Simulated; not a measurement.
# Free-standing triangular Ni monolayer, spacing 2.976 A: how its atoms lie

Free-standing triangular Ni monolayer, spacing 2.976 A; a = 2.976 Å in the plane. The picture shows the structure after relaxing the atoms with PBE.

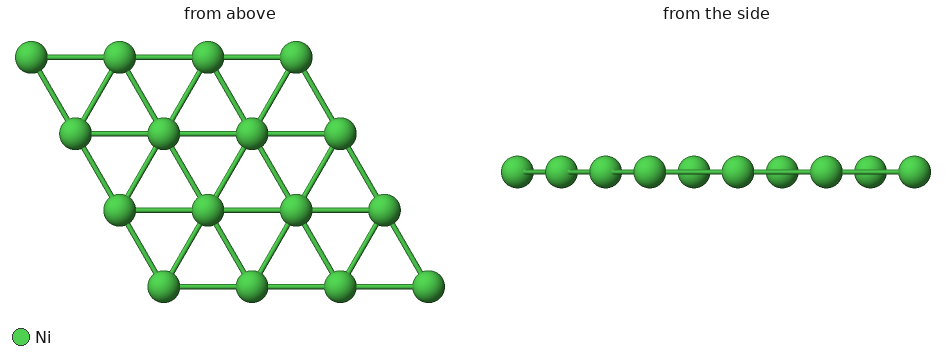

All atoms lie in one plane. Each Ni has six Ni neighbours, 2.98 Å away.

Measured cost: 1.8 s on 4 threads of Arm Neoverse V2, shared host (relaxation of atoms, PBE, spin-polarised, Ni, 1 atom, k-mesh 14×14×1, cutoff 420 eV).
